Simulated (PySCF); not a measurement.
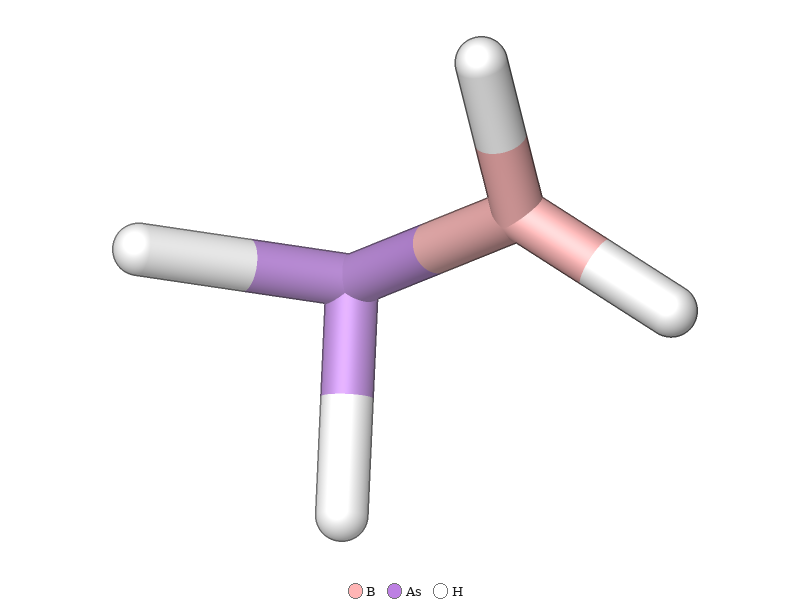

Computed geometry: GFN2-xTB optimisation. No frequency run is at hand to confirm it as a minimum. Properties computed with CAM-B3LYP/def2-SVPD, gas phase (PySCF 2.14.0). Excitations: vertical, linear response.

What does the calculation give?

The species is AsBH4 (`B[AsH2]`).
- dipole moment: 0.37 D
- HOMO energy (Kohn–Sham orbital): −8.86 eV
- LUMO energy (Kohn–Sham orbital): −0.81 eV
- HOMO–LUMO gap: 8.05 eV
- mean static polarisability: 48.2 bohr³
- lowest vertical singlet excitation: 4.56 eV
- its oscillator strength: 0.043
- brightest of the 8 lowest singlets: 7.79 eV
- its oscillator strength: 0.26

The geometry is semi-empirical. Around As, B such bond lengths and angles can be off by a tenth of an ångström or more and by several degrees, and values that hang on the shape move with them.

The TDDFT CAM-B3LYP/def2-SVPD run behind this (6 atoms in its input) took 3.8 s of wall time on one thread (processor not recorded).
